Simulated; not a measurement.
# Run report: Ge$_{4}$Si$_{4}$CO, single-point calculation

- system: Ge$_{4}$Si$_{4}$CO (slab, 10 atoms in the cell)
- method: DFT PBE+D3(BJ), scalar-relativistic, plane waves, PAW, PAW set soft_1, no spin polarisation

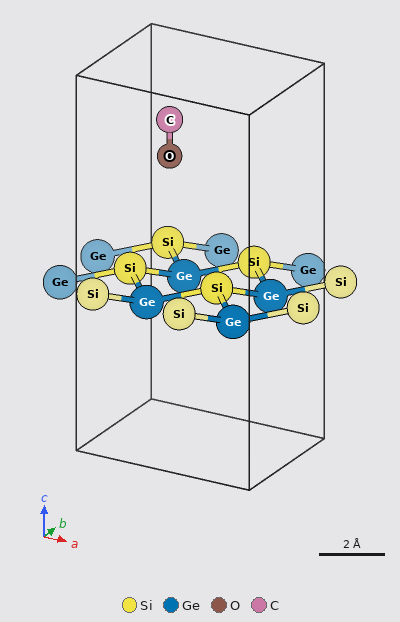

Fig. 1: The structure as given in the input (ball-and-stick view of the cell of the calculation, with the vacuum cut short, seen slightly off an axis; neighbours outside the cell are drawn fainter). An atom can appear more than once, as a periodic image.

### Input file
```yaml
crystal:
  lattice:
    - [7.8413038809, -1.0e-10, 0.0]
    - [-3.9206519404, 6.7907683597, 0.0]
    - [0.0, 0.0, 19.4380085019]
  atoms:
    - { symbol: Si, position: [0.1666666667, 0.3333333333, 0.2360328478] }
    - { symbol: Si, position: [0.1666666667, 0.8333333333, 0.2360328478] }
    - { symbol: Si, position: [0.6666666667, 0.3333333333, 0.2360328478] }
    - { symbol: Si, position: [0.6666666667, 0.8333333333, 0.2360328478] }
    - { symbol: Ge, position: [0.3333333333, 0.1666666667, 0.2057823979] }
    - { symbol: Ge, position: [0.3333333333, 0.6666666667, 0.2057823979] }
    - { symbol: Ge, position: [0.8333333333, 0.1666666667, 0.2057823979] }
    - { symbol: Ge, position: [0.8333333333, 0.6666666667, 0.2057823979] }
    - { symbol: O, position: [0.25, 0.6666666667, 0.3955142062] }
    - { symbol: C, position: [0.25, 0.6666666667, 0.4546766456] }
basis:
  ecutwfc: 420
kpoints:
  mp_grid: { grid: [6, 6, 1] }
hamiltonian:
  xc: pbe
  pseudopotentials: { kind: paw, paw: { folder: soft_1 } }
  dispersion: d3bj
scf:
  occupations: { method: gaussian, width: 0.1 }
output:
  forces: true
  eigenvalues: true
efield:
  axis: 3
  dipole_correction: true
  ramp_width: 0.04
```

Machine: 1 thread of AMD EPYC (Zen 5), 32 GiB of memory available, shared host.

Launch command:
```bash
dft run input.yaml --threads 1 --pin off --max-ram 3072MiB --backend cpu --events-out ev --progress --plain --runs-dir out
```

### What the program printed
```
Engine: dft, x86_64-unknown-linux-gnu
Pseudopotentials: kind: paw
Pseudopotential: Si, paw, valence charge 4, recommended cutoff 420 eV (normal), [file]
Pseudopotential: Ge, paw, valence charge 14, recommended cutoff 420 eV (normal), [file]
Pseudopotential: O, paw, valence charge 6, recommended cutoff 420 eV (normal), [file]
Pseudopotential: C, paw, valence charge 4, recommended cutoff 420 eV (normal), [file]
Functional definition: PBE
  parameter kappa = 0.804
  parameter beta = 0.06672455060314922
  exchange = pbe_x(kappa = kappa, mu = beta*pi^2/3)
  correlation = pbe_c(beta = beta)
Crystal: 10 atoms, lattice volume = 1035.044 Å³
Basis set: ecut = 420 eV, 20195 PW (Γ), exchange–correlation on 108×108×270 points (8 copies of the dense FFT grid, shifted against one another)
Bands: 51, of which v1, the nominal top of the filled ones, is band 41 counted from 1 (40 counted from 0)
Symmetry: 1 space group operations
Space group: P1 (ITA 1), of the structure as read, at distance tolerance 1.0e-4 Å
k-points: 20 of 36 (time reversal used)
Non-local potential: Si, projectors of the file, l = 0: 2, l = 1: 2, l = 2: 1
Non-local potential: Ge, projectors of the file, l = 0: 2, l = 1: 2, l = 2: 3, l = 3: 1
Non-local potential: O, projectors of the file, l = 0: 2, l = 1: 2, l = 2: 1
Non-local potential: C, projectors of the file, l = 0: 2, l = 1: 2, l = 2: 1
PAW form: soft (Blöchl's): semilocal exchange-correlation on the pseudo side does not see the compensation charge
PAW one-centre angular grid: Si, 110 points (default); XC on 64 Gauss nodes
PAW one-centre angular grid: Ge, 590 points (default); XC on 64 Gauss nodes
PAW one-centre angular grid: O, 110 points (default); XC on 64 Gauss nodes
PAW one-centre angular grid: C, 110 points (default); XC on 64 Gauss nodes
Initial wavefunctions: pseudopotential atomic-orbital guess
Functional: x = pbe(κ = 0.804, μ = 0.2195149727645171), c = pbe(β = 0.06672455060314922)
SCF iter   1: F=—  HF=-20538.075623 eV  |F-HF|=—  |Δ(HF+E_count)|=         —  Δρ=2.43e-2  dr2=5.23e0  ethr=3.10e-3  p=-0.000 e·Å  D=-4.83e-7 V/Å  ΔV_dip=0.00 eV  dr2_dipole=5.70e-5  V_vac-E_F(+/−)=5.68/5.68 eV  ⟨swp⟩=12.7  Hψ=5513  notcnv=0
efield: sawtooth ramp at fractional position 0.8102 (placed from the atoms, in the widest stretch of the axis that holds none; the zero of the levels goes with the place), width 0.0400; the density the first Hamiltonian is built on has a dipole p = -0.000 e·Å; the dipole correction subtracts the counter field D = -4.83e-7 V/Å, which shifts the + side's vacuum level by +0.00 eV against the − side's; the planar-averaged density in the ramp window peaks in size at 1.1e-6 e/Å³
preconditioner: auto → LDOS  [metal: Δε(μ)=0.039 eV  Ē_g=7.829 eV  σ=0.100 eV  W_gap=0.21  n_scr=94 (ndim 8)  ℏωp=7.3 eV  f_vac=0.683  D(μ)=1.21/eV (n_scr^D=2)  β→1.0]
SCF iter   2: F=—  HF=-20538.983274 eV  |F-HF|=—  |Δ(HF+E_count)|=   9.08e-1  Δρ=3.49e-2  dr2=1.19e1  ethr=3.10e-3  p=0.094 e·Å  D=1.64e-2 V/Å  ΔV_dip=-0.32 eV  dr2_dipole=4.66e-2  V_vac-E_F(+/−)=3.86/4.18 eV  ⟨swp⟩=4.5  Hψ=2411  notcnv=0  defer=45
SCF iter   3: F=—  HF=-20537.088300 eV  |F-HF|=—  |Δ(HF+E_count)|=    1.89e0  Δρ=1.42e-2  dr2=2.34e0  ethr=3.10e-3  p=-0.181 e·Å  D=-3.17e-2 V/Å  ΔV_dip=0.62 eV  dr2_dipole=2.29e-2  V_vac-E_F(+/−)=5.14/4.52 eV  ⟨swp⟩=3.8  Hψ=2669  notcnv=0  defer=37
SCF iter   4: F=—  HF=-20536.597924 eV  |F-HF|=—  |Δ(HF+E_count)|=   4.90e-1  Δρ=4.10e-3  dr2=2.02e-1  ethr=2.85e-3  p=-0.084 e·Å  D=-1.46e-2 V/Å  ΔV_dip=0.28 eV  dr2_dipole=8.70e-4  V_vac-E_F(+/−)=4.82/4.54 eV  ⟨swp⟩=2.0  Hψ=2084  notcnv=0  defer=37
SCF iter   5: F=—  HF=-20536.557613 eV  |F-HF|=—  |Δ(HF+E_count)|=   4.03e-2  Δρ=4.86e-4  dr2=3.45e-3  ethr=2.47e-4  p=-0.058 e·Å  D=-1.01e-2 V/Å  ΔV_dip=0.20 eV  dr2_dipole=3.02e-4  V_vac-E_F(+/−)=4.68/4.49 eV  ⟨swp⟩=2.0  Hψ=2004  notcnv=0  defer=37
SCF iter   6: F=—  HF=-20536.557181 eV  |F-HF|=—  |Δ(HF+E_count)|=   4.31e-4  Δρ=1.14e-4  dr2=2.86e-4  ethr=4.21e-6  p=-0.043 e·Å  D=-7.57e-3 V/Å  ΔV_dip=0.15 eV  dr2_dipole=4.63e-5  V_vac-E_F(+/−)=4.64/4.49 eV  ⟨swp⟩=2.0  Hψ=1858  notcnv=0  defer=37
SCF iter   7: F=—  HF=-20536.557143 eV  |F-HF|=—  |Δ(HF+E_count)|=   3.84e-5  Δρ=2.94e-5  dr2=7.71e-6  ethr=3.49e-7  p=-0.047 e·Å  D=-8.22e-3 V/Å  ΔV_dip=0.16 eV  dr2_dipole=7.10e-7  V_vac-E_F(+/−)=4.65/4.49 eV  ⟨swp⟩=2.0  Hψ=1200  notcnv=0  defer=37
SCF iter   8: F=—  HF=-20536.557274 eV  |F-HF|=—  |Δ(HF+E_count)|=   1.31e-4  Δρ=6.15e-6  dr2=6.08e-7  ethr=9.41e-9  p=-0.048 e·Å  D=-8.38e-3 V/Å  ΔV_dip=0.16 eV  dr2_dipole=1.67e-9  V_vac-E_F(+/−)=4.65/4.49 eV  ⟨swp⟩=2.0  Hψ=1798  notcnv=0  defer=37
SCF iter   9: F=—  HF=-20536.557274 eV  |F-HF|=—  |Δ(HF+E_count)|=   4.38e-7  Δρ=1.91e-6  dr2=1.09e-7  ethr=1.22e-10  p=-0.048 e·Å  D=-8.39e-3 V/Å  ΔV_dip=0.16 eV  dr2_dipole=1.00e-11  V_vac-E_F(+/−)=4.65/4.49 eV  ⟨swp⟩=19.9  Hψ=6457  notcnv=0
SCF iter  10: F=-20536.557274 eV  HF=-20536.557274 eV  |F-HF|=1.34e-8  |Δ(HF+E_count)|=   3.56e-8  Δρ=7.03e-7  dr2=8.09e-9  ethr=1.22e-10  p=-0.048 e·Å  D=-8.38e-3 V/Å  ΔV_dip=0.16 eV  dr2_dipole=7.52e-11  V_vac-E_F(+/−)=4.65/4.49 eV  ⟨swp⟩=5.5  Hψ=3434  notcnv=0
SCF 1 converged in 10 iterations: F = -20536.557274 eV  dr2 = 8.09e-9
  greatest PAW one-centre occupation: 0.998 electrons in one spin orbital (limit 2), on the Ge atom at site 4 (counted from 0), in its partial waves of l = 2
```

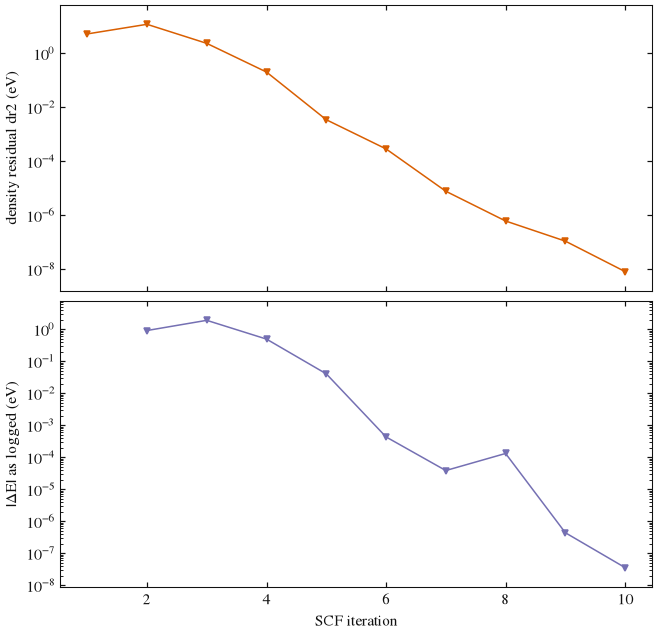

Fig. 2: Convergence of the self-consistent field: density residual dr2 and size of the energy change against the SCF iteration. The residual comes down, with one marked jump up, by a factor of about 2.5, at step 2.

```
SCF converged after 10 iterations
Free energy (F): -20536.557274 eV
Harris-Foulkes:  -20536.557274 eV  (|F-HF|=1.34e-8)
Internal energy: -20536.551026 eV  (E = F + TS)
E sigma→0 (E₀):  -20536.554150 eV
Entropy (-TS):   -0.006248 eV (-0.625 meV/atom)
Fermi energy:    -2.377599 eV
Dipole field:    D = -0.008380 V/Å  (p = -0.047932 e·Å, saw-weighted, corrected)
Work function:   Φ+ = 4.6482 eV   Φ− = 4.4854 eV
Levels:          The Fermi level and band energies are counted from a zero that moves with the ramp; work functions are not
--- Per-component energies (eV) ---
  E_band       = -1433.289812
  E_kinetic    = 766.198933
  E_local      = -34355.369514  (includes V_loc(G=0)·N_el)
  E_nonlocal   = 1037.749352
  E_hartree    = 16458.841709
  E_xc         = -619.800212
  E_vxc        = -584.556524  (∫ρ·V_xc dr)
  E_paw        = -10356.025249  (= ΣΔE_a)
  E_vpaw       = -1213.756541  (= ΣTr[D̂ρ^β])
  E_aug_tail   = 0.001001  (compensation charges beyond the density's cutoff)
  E_efield     = 0.000201  (sawtooth field / dipole correction)
  E_vefield    = -1.235366  (∫n·V_field dr)
  E_ewald      = 6533.332052
  E_disp       = -1.479299  (pairwise vdW)
  E_smearing   = -0.006248  (= −TS)
  E_closure    = 0.000000  (closes the sum)
  Σ components = -20536.557274   (vs F -20536.557274, Δ=0.00e0)
--- Forces (eV/Å), atoms counted from 1 ---
  atom   1  Si    -0.00060155     0.00869869    -0.00695367
  atom   2  Si    -0.01055455     0.01132517    -0.03740988
  atom   3  Si     0.00072097     0.00157142     0.01055730
  atom   4  Si    -0.01666712    -0.00733181    -0.00137554
  atom   5  Ge    -0.00077410    -0.00791680     0.00004931
  atom   6  Ge     0.01274329    -0.00030062    -0.03812183
  atom   7  Ge     0.00482816     0.00172835     0.00473893
  atom   8  Ge     0.00961529     0.00332546     0.00256216
  atom   9  O     -0.00034616    -0.01338357     1.59060100
  atom  10  C      0.00103724     0.00228394    -1.52468355
  max |Σ_I F_I| component: 3.58e-5 eV/Å
--- Band table (eV; the first three rows and the last of 20) ---
  k-point 0: bands = ["-26.9190", "-26.7756", "-26.7707", "-26.7701", "-26.7609", "-26.7503", "-26.7495", "-26.7491", "-26.7466", "-26.7464", "-26.7461", "-26.7377", "-26.7371", "-26.7063", "-26.7059", "-26.7054", "-26.7024", "-26.7019", "-26.6959", "-26.6908", "-26.6903", "-13.6797", "-12.0754", "-11.5679", "-11.5675", "-11.5447", "-9.6314", "-9.6184", "-9.6015", "-9.5347", "-9.5264", "-6.9625", "-5.6461", "-4.6904", "-4.6888", "-4.6883", "-3.4760", "-3.4755", "-3.4481", "-3.1737", "-3.1734", "-1.7243", "-1.7217", "-1.7066", "-1.1058", "-0.9306", "-0.9280", "-0.9250", "-0.0714", "-0.0692", "0.0583"]
  k-point 1: bands = ["-26.9190", "-26.7752", "-26.7708", "-26.7702", "-26.7609", "-26.7501", "-26.7494", "-26.7490", "-26.7467", "-26.7465", "-26.7462", "-26.7377", "-26.7371", "-26.7060", "-26.7057", "-26.7051", "-26.7024", "-26.7016", "-26.6964", "-26.6912", "-26.6906", "-13.6006", "-12.0871", "-11.8755", "-11.6049", "-11.5892", "-9.5727", "-9.5613", "-9.4743", "-9.4627", "-9.1279", "-6.9619", "-5.6297", "-5.0766", "-5.0757", "-4.6181", "-3.9167", "-3.7489", "-3.4426", "-3.4241", "-3.3317", "-1.6313", "-1.6206", "-1.4294", "-0.7772", "-0.4737", "-0.3760", "-0.3723", "-0.0753", "-0.0665", "0.1090"]
  k-point 2: bands = ["-26.9190", "-26.7743", "-26.7713", "-26.7701", "-26.7609", "-26.7498", "-26.7491", "-26.7487", "-26.7472", "-26.7468", "-26.7463", "-26.7378", "-26.7372", "-26.7058", "-26.7051", "-26.7039", "-26.7027", "-26.7009", "-26.6976", "-26.6922", "-26.6913", "-13.3652", "-12.4725", "-12.0619", "-11.6722", "-11.6546", "-9.5612", "-9.5547", "-9.2170", "-9.2131", "-8.1366", "-6.9609", "-5.8937", "-5.6996", "-5.6991", "-4.7697", "-4.4109", "-4.2536", "-3.6939", "-3.4593", "-3.4395", "-1.4115", "-1.4033", "-0.9763", "-0.3289", "-0.2044", "-0.0846", "-0.0574", "0.1875", "0.9118", "0.9136"]
  k-point 19: bands = ["-26.9190", "-26.7732", "-26.7726", "-26.7698", "-26.7609", "-26.7496", "-26.7490", "-26.7482", "-26.7480", "-26.7469", "-26.7461", "-26.7377", "-26.7374", "-26.7057", "-26.7045", "-26.7033", "-26.7032", "-26.7003", "-26.6982", "-26.6925", "-26.6919", "-12.9838", "-12.9781", "-12.0716", "-11.7029", "-11.6793", "-9.5607", "-9.5538", "-9.0704", "-9.0693", "-6.9883", "-6.9614", "-6.9314", "-5.9852", "-5.9840", "-4.6991", "-4.6673", "-4.0890", "-4.0857", "-3.4794", "-3.4530", "-1.2937", "-1.2900", "-0.5522", "-0.5506", "-0.1363", "-0.0876", "0.1226", "0.1648", "2.0550", "2.1425"]
```

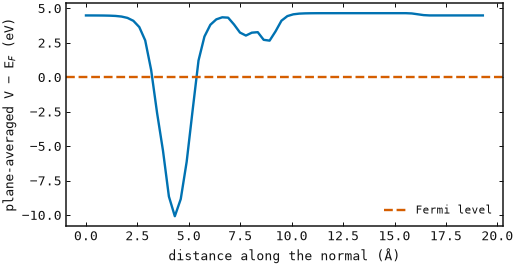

Fig. 3: Plane average of the electrostatic potential energy of an electron across the cell, from the Fermi level. The vacuum level lies 4.65 eV above the Fermi level on the upper side and 4.49 eV on the lower.

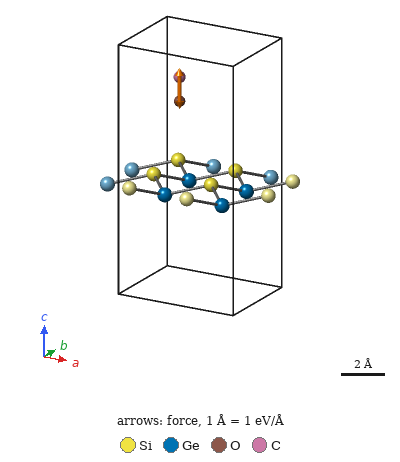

Fig. 4: Forces on the atoms as orange arrows (ball-and-stick view of the cell of the calculation, with the vacuum cut short, seen slightly off an axis; neighbours outside the cell are drawn fainter); the smallest are left out. The largest act on O9 (1.59 eV/Å); C10 (1.52 eV/Å). Atoms are counted from 1 in the order of the input and aren't labelled in the picture. The geometry is not a stationary point of this energy.

### Results in brief

| quantity | value |
| --- | --- |
| outcome | converged |
| electrons treated | 82 |
| free energy | −20536.5573 eV |
| work function, top face | 4.65 eV |
| work function, bottom face | 4.49 eV |
| Fermi energy | −2.378 eV |
| gap on the k-point mesh | 0.01 eV |
| work function (upper face) | 4.65 eV |
| largest force (length of the vector) | 1.591 eV/Å |
| wall time | 30 s |
| peak memory | 1.3 GiB |
